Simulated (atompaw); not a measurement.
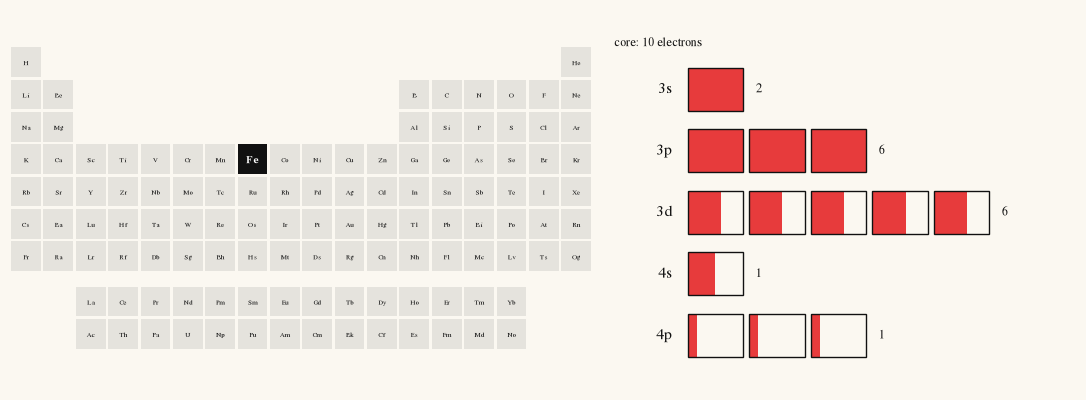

Left, the place of iron in the periodic table; right, the valence shells of the reference configuration: a box for each of the 2l + 1 orbitals, shaded by the share of the shell that is filled, with the electron count at the right.

# Run report: Fe, pseudopotential generation

- system: iron (Fe, Z = 26), core [Ne], reference valence 3s2 3p6 3d6 4s1 4p1, valence charge 16.
- method: PAW (atompaw) potential, LDA (PW92), scalar-relativistic, made with atompaw 4.2.0.5

Results in brief:

- outcome: generated
- cutoffs needed: 180 Ry and 260 Ry (the cutoffs, on a coarse ladder, from which the occupation-weighted sum of valence levels, in a spherical-Bessel basis at the reference potential, stays within 10 and 1 mRy of its value at 400 Ry); ghost states and empty shells don't enter this sum
- ghost test: no ghost state below the valence levels in the s, p, d, f channels (spherical-Bessel basis up to 400 Ry, 20 bohr box)
- lowest eigenvalue of the overlap operator S in a Bessel basis (separate test): 0.67 (s channel)
- overlap eigenvalues printed by atompaw (projector basis): 0.373, 0.707, 1.57, 111, 995, 9.6e+03
- share of each valence orbital outside the PAW sphere: 3s 4 %, 4s 94 %, 3p 6 %, 4p 98 %, 3d 24 %
- range over which the phases arctan(r u′/u) at the test radius agree within 0.05 rad (a looser test near the poles than one of phase shifts): s: over the whole range computed; p: over the whole range computed; d: over the whole range computed
- valence energy, all-electron and PAW: −323.7086 and −323.7090 Ry
- hardware: 1 CPU thread, shared host
- wall time: 6.9 s

The input:
```
Fe 26
LDA-PW scalarrelativistic loggrid 1500 logderivrange -9 5 351
4 4 3 0 0 0
4 0 1
4 1 1
3 2 6
0 0 0
c
c
v
v
c
v
v
v
2
1.45 1.05 1.10 1.45
n
n
y
-0.2
n
custom polynom vanderbiltortho besselshape
bessel
1.30
1.35
1.35
1.45
0.85
0.85
```

The lines that ask for output files, and the closing END, are left off the end of the input.

Run as:
```bash
atompaw < Fe.input > Fe.log
```

The program's output:
```
 Completed calculations for Fe (AE)

 Exchange-correlation type: LDA, Perdew-Wang correlation

 Radial integration grid is logarithmic
 r0 =   3.1899155E-04 h =   8.2937802E-03   n =      1500 rmax =   8.0000000E+01

 Scalar relativistic calculation

 AEatom converged in  43 iterations
   nz     =  26.00
   delta  =       8.563085194321E-17

 All Electron Orbital energies:
  n  l      occupancy      energy
  1  0      2.0000000E+00 -5.1338818E+02
  2  0      2.0000000E+00 -6.0234876E+01
  3  0      2.0000000E+00 -7.0002384E+00
  4  0      1.0000000E+00 -4.8213501E-01
  2  1      6.0000000E+00 -5.1422624E+01
  3  1      6.0000000E+00 -4.5319869E+00
  4  1      1.0000000E+00 -1.6538510E-01
  3  2      6.0000000E+00 -6.9264992E-01

 Total energy
   Total                    :    -2540.07123481969347

 ---
 Completed calculations for Fe (SC)

 Exchange-correlation type: LDA, Perdew-Wang correlation

 Radial integration grid is logarithmic
 r0 =   3.1899155E-04 h =   8.2937802E-03   n =      1500 rmax =   8.0000000E+01

 Scalar relativistic calculation

 SCatom converged in   1 iterations
   nz     =  26.00
   delta  =       1.009808220736E-17

 Valence Electron Orbital energies:
  n  l      occupancy      energy
   3  0      2.0000000E+00 -7.0002384E+00
   4  0      1.0000000E+00 -4.8213501E-01
   3  1      6.0000000E+00 -4.5319869E+00
   4  1      1.0000000E+00 -1.6538510E-01
   3  2      6.0000000E+00 -6.9264992E-01

 Total energy
   Total                    :    -2540.07123481991948
   Valence                  :     -323.70862596033044

 PAW parameters:
       lmax =            2
         rc =    1.4563244377748168
        irc =         1017
   rc_shape =    1.0537704847976055
    rc_vloc =    1.1075518583890613
    rc_core =    1.4563244377748168
   Vloc: truncated form - Vps(r)=A.sin(qr)/r for r<rc
   Projector type: polynomial pseudization + Vanderbilt ortho.
   Bessel compensation charge shape zeroed at   1.0538E+00

 Number of basis functions     6
 No.   n  nodes  l      Energy         Cp coeff         Occ
  1    3    2    0   -0.7000238E+01 -0.2506449E+01  0.2000000E+01
  2    4    3    0   -0.4821350E+00  0.2146094E+02  0.1000000E+01
  3    3    1    1   -0.4531987E+01  0.1420218E+01  0.6000000E+01
  4    4    2    1   -0.1653851E+00  0.9761332E+02  0.1000000E+01
  5    3    0    2   -0.6926499E+00 -0.1088318E+04  0.6000000E+01
  6  999    1    2   -0.2000000E+00 -0.1646370E+03  0.0000000E+00

 Eigenvalues of overlap operator (in the basis of projectors):
    1        3.73219296E-01
    2        7.07044258E-01
    3        1.56859421E+00
    4        1.11191952E+02
    5        9.95114101E+02
    6        9.60437000E+03

 Orbital leakage outside PAW augmentation regions
   orb  is_core?  %out_of_sphere
   1 0    T           0.00
   2 0    T           0.00
   3 0    F           3.54
   4 0    F          94.15
   2 1    T           0.00
   3 1    F           6.28
   4 1    F          97.85
   3 2    F          23.53

 Summary of PAW energies
   Total valence energy     :   -323.70898950791980
   Smooth energy            :    234.76121141216140
   One center               :   -558.47020092008120
   Smooth kinetic           :     99.36699155799855
   Vloc energy              :     49.62581091199694
   Smooth exch-corr         :    -21.04554391695155
   One-center xc            :    -85.32088706102098
```

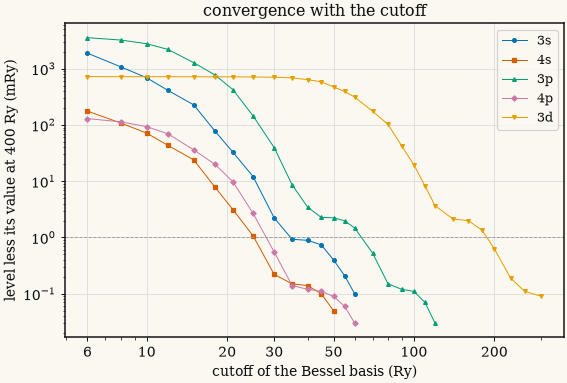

The pseudo-atom Hamiltonian at the reference potential is diagonalised in spherical Bessel functions (20 bohr box) up to the cutoff. Curves: distance of each valence level from its value at 400 Ry.

- Cutoffs for 10 and 1 mRy in the occupation-weighted sum of levels: 180 Ry and 260 Ry, on the ladder of cutoffs that was run.
- Hardest occupied shell: 3d: its level needs 200 Ry to come within 1 mRy, against 70 Ry for 3p.
- Cutoffs from which each level stays within 1 mRy: 3s: 35 Ry; 4s: 30 Ry; 3p: 70 Ry; 4p: 30 Ry; 3d: 200 Ry.

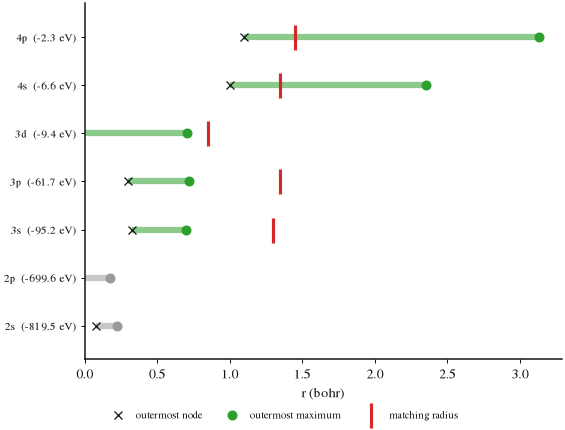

Outer shells of the all-electron reference atom: each bar runs from the outermost node (or the nucleus) to the outermost maximum of u(r); the tick is the radius chosen for the pseudo-wave. Shells without a tick have no pseudo-wave of their own. Levels, nodes and maxima are from ld1.x, scalar-relativistic.

- Radii against the shells: 3s: 1.30 bohr, outside the maximum; 3p: 1.35 bohr, outside the maximum; 3d: 0.85 bohr, outside the maximum; 4s: 1.35 bohr, between node and maximum; 4p: 1.45 bohr, between node and maximum.

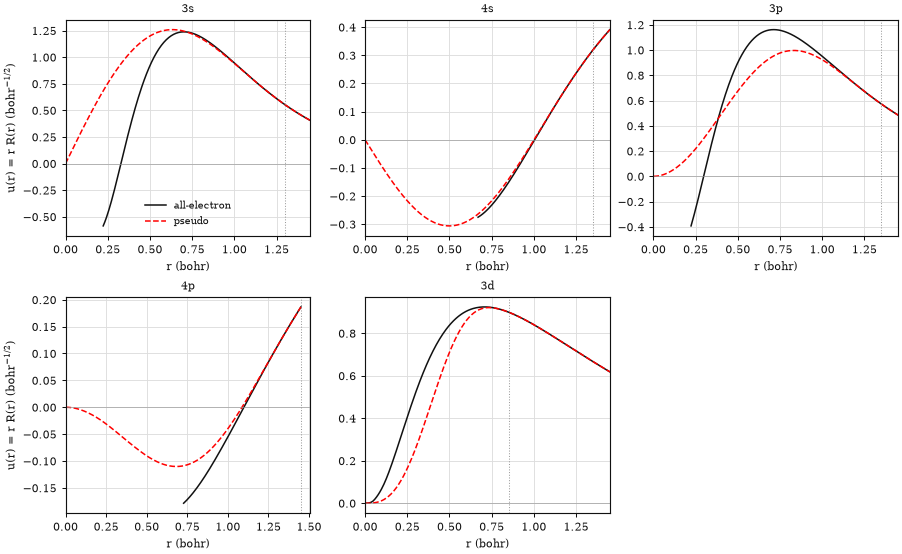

All-electron valence functions (solid) with their pseudo partners (dashed). Dotted lines mark the matching radii. The innermost oscillations of some all-electron curves aren't drawn. Pseudo-waves: 3s has no node; 4s has a node at about 1.0 bohr; 3p has no node; 4p has a node at about 1.1 bohr; 3d has no node. A node in 4s and 4p is allowed, since a lower shell of the same l is also in the valence.

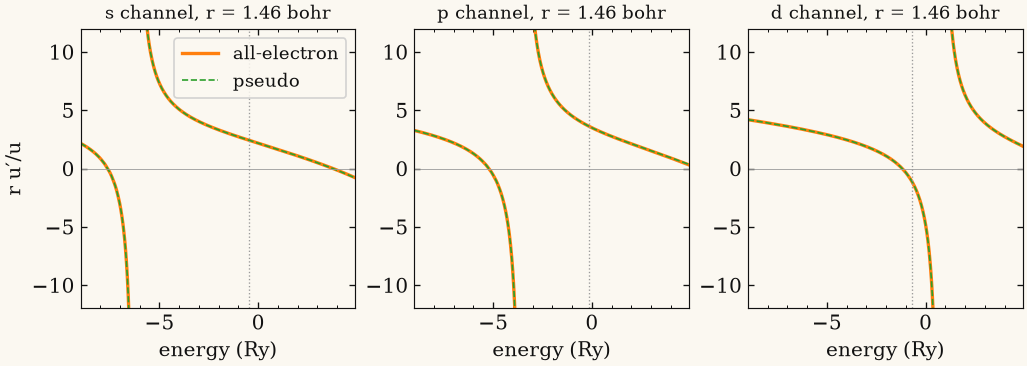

Logarithmic derivatives r u′/u at the test radius against energy, all-electron atom (solid) and pseudo-atom (dashed). Here u = r R(r). The dotted line marks the reference energy of the channel.

- Poles, where the radial function vanishes at the test radius: s: all-electron at -6.2 Ry, pseudo at -6.2 Ry; p: all-electron at -3.5 Ry, pseudo at -3.5 Ry; d: all-electron at 0.8 Ry, pseudo at 0.8 Ry.
- Zeros of the logarithmic derivative: s: all-electron -7.6 and 3.8 Ry, pseudo -7.6 and 3.8 Ry; p: all-electron -5.2 Ry, pseudo -5.2 Ry; d: all-electron -1.2 Ry, pseudo -1.2 Ry.
- Ghost states: the plot shows none: pseudo and all-electron curves have the same branches in all channels drawn. The separate test gives: no ghost state below the valence levels in the s, p, d, f channels.
